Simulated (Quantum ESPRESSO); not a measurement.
# BN (P6_3/mmc): the B K absorption edge, part 3 of 4

What does one-electron theory with a core hole give for the B K edge of BN (P6_3/mmc)?

Quantum ESPRESSO 7.5; X-ray absorption near-edge structure, plane-wave PAW LDA, one-electron final states by a Lanczos continued fraction.

So far. Step 2 (Ground state of the crystal): The mesh shows a gap of 4.10 eV, so the hole is first treated in a charged cell, without the excited electron. Step 3 (Spectrum without a core hole, B atom 3): Main maxima below 24 eV (height): 1.2 eV (1.12), 7.6 eV (1.75), 11.0 eV (1.49), 13.6 eV (1.47), 16.4 eV (1.59) and 23.2 eV (2.53).

The database entry behind the starting cell differs from later determinations by our own check (about 0.3 % short, minor phase), so it need not match the best structure at ambient conditions.

## Step 8: Spectrum with FCH, B atom 3

The Lanczos recursion gives the spectrum without computing empty bands; each polarisation needs a run of its own on the full k mesh. xe0 is set between filled and empty states, and states below it are cut. The file of filecore holds the core orbital, taken from the hole-free data set.

xspectra.in reads:

```
&input_xspectra
   calculation='xanes_dipole', edge='K'
   prefix='x', outdir='tmp', xiabs=2, xe0=5.6309
   xonly_plot=.false., x_save_file='xanes.sav'
   xniter=3000, xcheck_conv=20, xerror=0.005
   xcoordcrys=.false., xepsilon(1)=1, xepsilon(2)=0, xepsilon(3)=0
/
&plot
   xnepoint=413, xemin=-10, xemax=45, terminator=.true., cut_occ_states=.true.
   xgamma=0.4
/
&pseudos
   filecore='../B.wfc'
/
&cut_occ
   cut_desmooth=0.1, cut_stepl=0.05, cut_stepu=0.05, cut_ierror=1e-5
/
5 5 4 0 0 0
```

xspectra_1.in, as its differences from xspectra.in of step 8:

```diff
@@ -5,3 +5,3 @@
    xniter=3000, xcheck_conv=20, xerror=0.005
-   xcoordcrys=.false., xepsilon(1)=1, xepsilon(2)=0, xepsilon(3)=0
+   xcoordcrys=.false., xepsilon(1)=0, xepsilon(2)=0, xepsilon(3)=1
 /
```

Started as:

```console
OMP_NUM_THREADS=1 mpirun --oversubscribe --bind-to none -np 8 xspectra.x -nk 8 -in xspectra.in > xspectra.out
```

Log:

```text
     [... banner and references ...]
Reading input_file

     calculation: xanes_dipole

     xepsilon  [cartesian coordinates]:   1.000000   0.000000   0.000000

     xonly_plot: FALSE
        => complete calculation: Lanczos + spectrum plot

     filecore (core-wavefunction file): ../B.wfc

     main plot parameters:
        cut_occ_states: TRUE
        gamma_mode:  constant
        -> using xgamma [eV]:  0.40
        xemin [eV]: -10.00
        xemax [eV]:  45.00
        xnepoint:  413
        xe0 [eV]:   5.630900 (energy zero read in input file)

     WARNING: variable ef_r is obsolete

                      Reading SCF save directory: x.save

     tmp/x.save/

     Exchange-correlation= PZ
                           (   1   1   0   0   0   0   0)

     G-vector sticks info

     negative rho (up, down):  8.737E-03 0.000E+00

                           Getting the Fermi energy

     From SCF save directory:
        ehomo [eV]:    5.3055 (highest occupied level)
        elumo [eV]:    5.9562 (lowest occupied level)
        ef    [eV]:    5.3055

     -> ef (in eV) will be written in x_save_file

                           Energy zero of the spectrum

     -> ef will NOT be used as energy zero of the spectrum
       (because xe0 read in input file)

     G-vector sticks info

     bravais-lattice index     =            0
     lattice parameter (alat)  =       9.4420  a.u.
     unit-cell volume          =     968.1492 (a.u.)^3
     number of atoms/cell      =           16
     number of atomic types    =            3
     number of electrons       =        64.00
     number of Kohn-Sham states=           36
     kinetic-energy cutoff     =      57.0000  Ry
     charge density cutoff     =     370.0000  Ry
     Exchange-correlation= PZ
                           (   1   1   0   0   0   0   0)

     celldm(1)=   9.441979  celldm(2)=   0.000000  celldm(3)=   0.000000
     celldm(4)=   0.000000  celldm(5)=   0.000000  celldm(6)=   0.000000

     crystal axes: (cart. coord. in units of alat)
               a(1) = (   1.000000   0.000000   0.000000 )
               a(2) = (  -0.500000   0.866025   0.000000 )
               a(3) = (   0.000000   0.000000   1.328075 )

     reciprocal axes: (cart. coord. in units 2 pi/alat)
               b(1) = (  1.000000  0.577350 -0.000000 )
               b(2) = (  0.000000  1.154701  0.000000 )
               b(3) = (  0.000000 -0.000000  0.752970 )

     ../pp/N.lda-n-kjpaw.UPF
     Pseudo is Projector augmented-wave + core cor, Zval =  5.0
     Shape of augmentation charge: PSQ
     Using radial grid of 1085 points,  4 beta functions with:
                l(1) =   0
                l(2) =   0
                l(3) =   1
                l(4) =   1
     Q(r) pseudized with 0 coefficients

     ../pp/B.lda-n-kjpaw-1sch.UPF
     Pseudo is Projector augmented-wave + core cor, Zval =  4.0
     Shape of augmentation charge: PSQ
     Using radial grid of 1059 points,  4 beta functions with:
                l(1) =   0
[...]
Q(r) pseudized with 0 coefficients

     ../pp/B.lda-n-kjpaw.UPF
     Pseudo is Projector augmented-wave + core cor, Zval =  3.0
     Shape of augmentation charge: PSQ
     Using radial grid of 1059 points,  4 beta functions with:
[...]
l(2) =   0
                l(3) =   1
                l(4) =   1
     Q(r) pseudized with 0 coefficients

     atomic species   valence    mass     pseudopotential
     N                 5.00     1.00000     N ( 1.00)
     B0                4.00     1.00000     B ( 1.00)
     B                 3.00     1.00000     B ( 1.00)

     12 Sym. Ops. (no inversion) found

   Cartesian axes

     site n.     atom                  positions (alat units)
         1        N      tau(   1) = (   0.2500000   0.1443376   0.3320187  )
         2        N      tau(   2) = (  -0.0000000   0.5773503   0.3320187  )
         3        N      tau(   3) = (   0.7500000   0.1443376   0.3320187  )
[...]
13        B      tau(  13) = (   0.0000000   0.2886751   0.3320187  )
        14        B      tau(  14) = (  -0.2500000   0.7216878   0.3320187  )
        15        B      tau(  15) = (   0.5000000   0.2886751   0.3320187  )
        16        B      tau(  16) = (   0.2500000   0.7216878   0.3320187  )

     number of k points=   100

     Number of k-points >= 100: set verbosity='high' to print them.

     Dense  grid:   116255 G-vectors     FFT dimensions: (  60,  60,  80)

     Smooth grid:    56329 G-vectors     FFT dimensions: (  48,  48,  64)

     The potential is recalculated from file :
     tmp/x.save/charge-density

     negative rho (up, down):  8.737E-03 0.000E+00
     Starting wfcs are   64 atomic wfcs
     Checking if some PAW data can be deallocated...

               Reading core wavefunction file for the absorbing atom

     ../B.wfc successfully read

                              Attributing the PAW radii
                     for the absorbing atom [units: Bohr radius]

        PAW proj 1: r_paw(l= 0)= 1.80  (1.5*r_cut)
        PAW proj 2: r_paw(l= 0)= 1.80  (1.5*r_cut)
        PAW proj 3: r_paw(l= 1)= 2.10  (1.5*r_cut)
        PAW proj 4: r_paw(l= 1)= 2.10  (1.5*r_cut)

        NB: The calculation will not necessary use all these r_paw values.
            - For a edge in the electric-dipole approximation,
              only the r_paw(l=1) values are used.
            - For a K edge in the electric-quadrupole approximation,
              only the r_paw(l=2) values are used.

            - For a L2 or L3 edge in the electric-quadrupole approximation,

              all projectors (s, p and d) are used.

                          Starting XANES calculation
                     in the electric dipole approximation

     Method of calculation based on the Lanczos recursion algorithm
        - STEP 1: Construction of a kpoint-dependent Lanczos basis,
          in which the Hamiltonian is tridiagonal (each 'iter'
          corresponds to the calculation of one more Lanczos vector)
        - STEP 2: Calculation of the cross-section as a continued fraction
          averaged over the k-points.

     ... Begin STEP 1 ...

        Radial transition matrix element(s) used in the calculation of the
        initial vector of the Lanczos basis (|tilde{phi}_abs> normalized)
        | For PAW proj. (l=1) #1: radial matrix element =   0.300745362
        | For PAW proj. (l=1) #2: radial matrix element =   0.371558985

NB: the    13 k-point are not all listed below because npool=  8
        |-------------------------------------------------------------
        ! k-point #     1:  ( 0.0000,  0.0000,  0.0000),  0.0200,   1
        |-------------------------------------------------------------
 okvan= T
        |   Norm of the initial Lanczos vector: 0.20578250E+00
        |   Estimated error at iter     20:   1.00161682
        |   Estimated error at iter     40:   0.70217932
        |   Estimated error at iter     60:   0.55513384
        |   Estimated error at iter     80:   0.15459793
        |   Estimated error at iter    100:   0.10186261
[...]
!   => CONVERGED at iter    240 with error=  0.00138597
        |-------------------------------------------------------------
        ! k-point #     2:  ( 0.0000,  0.0000,  0.1882),  0.0200,   1
        |-------------------------------------------------------------
 okvan= T
        |   Norm of the initial Lanczos vector: 0.20578265E+00
[...]
!   => CONVERGED at iter    320 with error=  0.00402461
        |-------------------------------------------------------------
     [... 10 further k-points ...]
        ! k-point #    13:  ( 0.0000,  0.6928,  0.0000),  0.0200,   1
        |-------------------------------------------------------------
 okvan= T
        |   Norm of the initial Lanczos vector: 0.20578305E+00
[...]
|   Estimated error at iter    220:   0.01142397
        |   Estimated error at iter    240:   0.01040290
        |   Estimated error at iter    260:   0.01002837
        !   => CONVERGED at iter    280 with error=  0.00473346

     Results of STEP 1 successfully written in x_save_file
     x_save_file name:
     ->  xanes.sav
     x_save_file version:  2

     ... End STEP 1 ...

     ... Begin STEP 2 ...

     The spectrum is calculated using the following parameters:
        xe0 [eV]:    5.6309
        the occupied states are elimintate from the spectrum
        xemin [eV]: -10.00
        xemax [eV]:  45.00
        xnepoint:  413
        constant broadening parameter [eV]:    0.400
        Core level energy [eV]:  -188.0
         (from electron binding energy of neutral atoms in X-ray data booklet)

     Cross-section successfully written in xanes.dat

     ... End STEP 2 ...

                                END JOB XSpectra
```

The job ended after 67 s (8 MPI ranks of Arm Neoverse V2, shared host; peak memory 0.12 GiB).

The B K spectrum, B atom 3, full core hole (charged cell) (energy from the lowest empty level; intensity scaled to a mean of 1 over the first 20 eV; the points at xe0, where the cut of filled states can leave a spike, are interpolated; polarised curves are means over the symmetry-equivalent atoms):

| E (eV) | isotropic | ε ⊥ c | ε ∥ c |
| --- | --- | --- | --- |
| -2.0 | 0.09 | 0.02 | 0.22 |
| -0.5 | 0.45 | 0.03 | 1.30 |
| 1.0 | 2.33 | 0.05 | 6.90 |
| 2.5 | 0.26 | 0.08 | 0.63 |
| 4.0 | 0.40 | 0.19 | 0.83 |
| 5.5 | 0.90 | 1.12 | 0.46 |
| 7.0 | 2.19 | 3.06 | 0.44 |
| 8.5 | 1.75 | 2.20 | 0.84 |
| 10.0 | 1.13 | 1.27 | 0.86 |
| 11.5 | 0.92 | 1.12 | 0.52 |
| 13.0 | 0.97 | 1.13 | 0.64 |
| 14.5 | 0.81 | 0.90 | 0.63 |
| 16.0 | 1.19 | 1.57 | 0.42 |
| 17.5 | 0.74 | 0.89 | 0.45 |
| 19.0 | 0.36 | 0.35 | 0.39 |
| 20.5 | 0.58 | 0.58 | 0.58 |
| 22.0 | 1.06 | 1.40 | 0.37 |
| 23.5 | 1.12 | 1.50 | 0.36 |
| 25.0 | 0.67 | 0.61 | 0.78 |
| 26.5 | 0.37 | 0.36 | 0.39 |
| 28.0 | 0.31 | 0.21 | 0.51 |
| 29.5 | 0.31 | 0.14 | 0.64 |
| 31.0 | 0.33 | 0.11 | 0.77 |

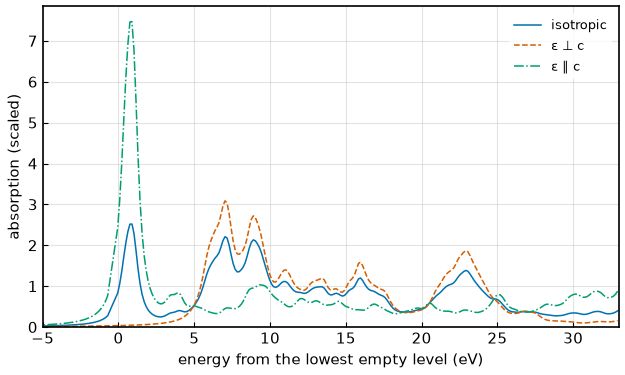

The B K edge, B atom 3, full core hole (charged cell): main maxima at 0.9, 7.0 and 8.9 eV.

Main maxima below 24 eV (height): 0.9 eV (2.52), 7.0 eV (2.21), 8.9 eV (2.13), 10.9 eV (1.11), 16.0 eV (1.20) and 22.9 eV (1.38). A K edge sees empty p states; at this planar three-fold site the curve for the electric vector normal to the plane peaks at 0.9 eV, where it is mainly π* that absorbs: that direction carries over 70 % of the weight there.

The hole costs E(hole) − E(ground) = 186.24 eV, and the lowest empty level of the hole cell lies at 5.96 eV, which puts the zero at 192.20 eV. One term is added: -5.56 eV, since the hole is spin-paired here and a spin-polarised one costs that much less in the free atom (computed apart). The photon energy is then 186.64 eV. The functional and the charged cell's background leave an error in such absolute values: in the free atom LDA prices this hole 2.2 eV below PBE (computed apart), and PBE is itself good to a few eV.

## Step 9: Another broadening

The final state's lifetime shortens with energy, so measured features broaden above the edge; the saved Lanczos coefficients are redrawn with a width that grows.

xspectra_plot.in reads:

```
&input_xspectra
   calculation='xanes_dipole', edge='K'
   prefix='x', outdir='tmp', xiabs=2, xe0=5.6309
   xonly_plot=.true., x_save_file='xanes.sav'
   xniter=3000, xcheck_conv=20, xerror=0.005
   xcoordcrys=.false., xepsilon(1)=1, xepsilon(2)=0, xepsilon(3)=0
/
&plot
   xnepoint=413, xemin=-10, xemax=45, terminator=.true., cut_occ_states=.true.
   gamma_mode='variable', gamma_energy(1)=4, gamma_energy(2)=25, gamma_value(1)=0.3, gamma_value(2)=2.5
/
&pseudos
   filecore='../B.wfc'
/
&cut_occ
   cut_desmooth=0.1, cut_stepl=0.05, cut_stepu=0.05, cut_ierror=1e-5
/
5 5 4 0 0 0
```

Started as:

```console
OMP_NUM_THREADS=1 xspectra.x -in xspectra_plot.in > xspectra_plot.out
```

Log:

```text
     [... banner and references ...]
Reading input_file
     -------------------------------------------------------------------------

     calculation: xanes_dipole

     xonly_plot: TRUE
        => only the spectrum plot

     main plot parameters:
        cut_occ_states: TRUE
        gamma_mode:  variable
        -> first, constant up to point ( 4.00, 0.30) [eV]
        -> then, linear up to point (25.00, 2.50) [eV]
        -> finally, constant up to xemax
        xemin [eV]: -10.00
        xemax [eV]:  45.00
        xnepoint:  413
[...]
xemin [eV]: -10.00
        xemax [eV]:  45.00
        xnepoint:  413
        energy-dependent broadening parameter:
         -> first, constant up to point ( 4.00, 0.30) [eV]
         -> then, linear up to point (25.00, 2.50) [eV]
         -> finally, constant up to xemax
        Core level energy [eV]:  -188.0
         (from electron binding energy of neutral atoms in X-ray data booklet)

     Cross-section successfully written in xanes.dat

     -------------------------------------------------------------------------
                                END JOB XSpectra
     -------------------------------------------------------------------------
[key lines of the parts left out:]
Fermi level [eV]:   5.3055
```

Run time: 3 s. Hardware: 1 MPI rank; peak memory 0.05 GiB.

With a Lorentzian half width 0.3 eV up to 4 eV, rising linearly to 2.5 eV at 25 eV (counted from xe0, 0.3 eV below the zero used here), the maxima are 0.9 eV (3.02), 7.0 eV (1.85), 8.9 eV (1.68) and 22.5 eV (0.80).

## Step 10: Spectrum with FCH, other settings, B atom 3

Another set-up is tried: k mesh from sound to 1×1×1.

xspectra.in, as its differences from that of step 8:

```diff
@@ -17,2 +17,2 @@
 /
-5 5 4 0 0 0
+1 1 1 0 0 0
```

Started as:

```console
OMP_NUM_THREADS=1 mpirun --oversubscribe --bind-to none -np 8 xspectra.x -in xspectra.in > xspectra.out
```

Log:

```text
     [... banner and references ...]
Reading input_file

     calculation: xanes_dipole

     xepsilon  [cartesian coordinates]:   1.000000   0.000000   0.000000

     xonly_plot: FALSE
        => complete calculation: Lanczos + spectrum plot

     filecore (core-wavefunction file): ../B.wfc

     main plot parameters:
        cut_occ_states: TRUE
        gamma_mode:  constant
        -> using xgamma [eV]:  0.40
        xemin [eV]: -10.00
        xemax [eV]:  45.00
        xnepoint:  413
        xe0 [eV]:   5.630900 (energy zero read in input file)

[...]
Results of STEP 1 successfully written in x_save_file
     x_save_file name:
     ->  xanes.sav
     x_save_file version:  2

     ... End STEP 1 ...

     ... Begin STEP 2 ...

     The spectrum is calculated using the following parameters:
        xe0 [eV]:    5.6309
        the occupied states are elimintate from the spectrum
        xemin [eV]: -10.00
        xemax [eV]:  45.00
        xnepoint:  413
        constant broadening parameter [eV]:    0.400
        Core level energy [eV]:  -188.0
         (from electron binding energy of neutral atoms in X-ray data booklet)

     Cross-section successfully written in xanes.dat

     ... End STEP 2 ...

                                END JOB XSpectra
```

Elapsed: 2.3 s, on 8 MPI ranks; peak memory 0.06 GiB.

The run finished. A setting was moved off its sound value on purpose, so it serves as a test and not as the result.

The fault put into the input: the spectrum is summed over the zone centre alone.

Against the first run the r.m.s. difference is 93 %. Another feature, at 6.5 eV (4.00), becomes the highest below 16 eV; the one at 0.9 eV (2.52) is now at 0.1 eV (3.18).

```
E (eV)  first run  this run
  -2.0       0.09      0.13
  -0.5       0.45      1.47
   1.0       2.33      0.52
   2.5       0.26      0.15
   4.0       0.40      0.23
   5.5       0.90      0.70
   7.0       2.19      1.61
   8.5       1.75      1.07
  10.0       1.13      0.40
  11.5       0.92      0.55
  13.0       0.97      0.82
  14.5       0.81      0.44
  16.0       1.19      1.47
  17.5       0.74      1.41
  19.0       0.36      0.36
  20.5       0.58      0.80
  22.0       1.06      0.20
  23.5       1.12      0.94
  25.0       0.67      0.50
  26.5       0.37      0.43
  28.0       0.31      0.16
  29.5       0.31      0.07
  31.0       0.33      0.15
```

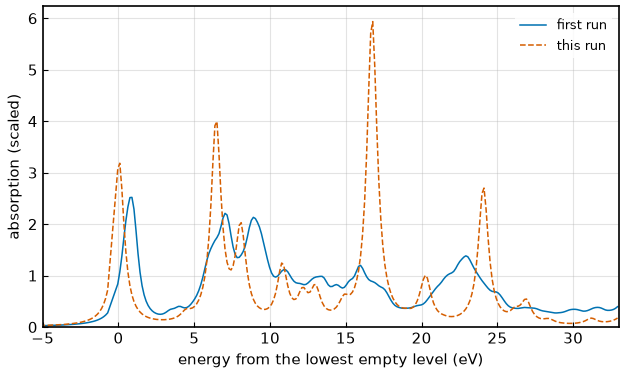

This run beside the first core-hole run.

(Continued in part 4 of 4.)

[Banner, clock and machine lines of the logs are left out without a mark of their own.]

[Logs are printed without paths, hosts, clocks, repeated set-up lines and the standing remarks that a program may print on its own settings, such as how far it seeks lower states.]

[Hosts, paths, dates, database ids (printed as entryN), source tags and the programs' standing remarks are cut or masked in the printed files.]

[Lists of maxima count a maximum above −3 eV only where it reaches 4 % of the highest in the window and stands out from its surroundings by 2 % of it (1.5 % where it reaches 55 %); shoulders and weaker maxima are passed over, and of the rest the first, up to two pre-edge ones and the few strongest are named.]
